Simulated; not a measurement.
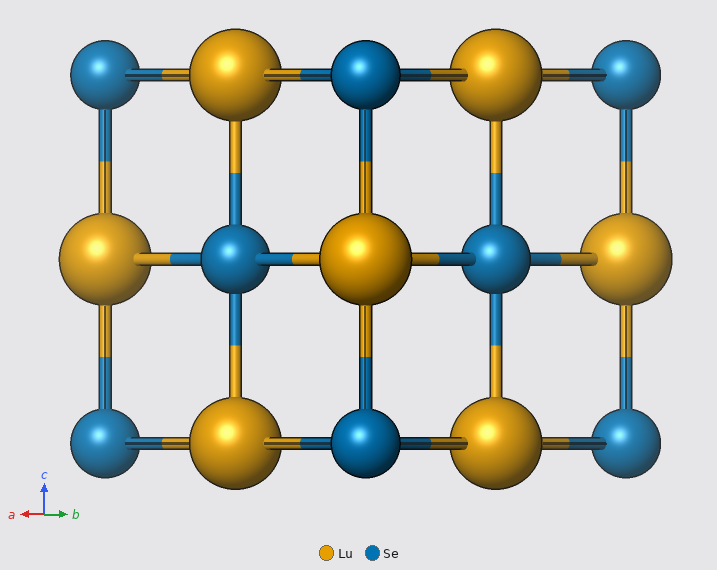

Ball-and-stick drawing of the structure, looking along [110]. One conventional unit cell is framed, with atoms on its boundary repeated.

Unit-cell dimensions: a = 5.576 Å, b = 5.576 Å, c = 5.576 Å, α = 90.00°, β = 90.00°, γ = 90.00°.

The composition is LuSe.

What are the crystal system and the lattice centring?

Face-centred cubic.

What lies around Lu?

Six Se in an octahedral arrangement at about 2.8 Å.

What kind of network do the bonds form?

The bonds build a three-dimensional framework.

Starting structure: a structure type known for this compound. Earlier steps of the study, as a rule a relaxation of our own, may have changed the cell and positions, so they can lie some per cent off the listed ones. It went into a calculation with the program.

Run time: the PBE single point behind this (2 atoms in its input) took 84 s of wall time on 4 threads of Arm Neoverse V1, with a peak memory of 0.97 GiB. The host was shared, so the time is rough. The program was a development build.
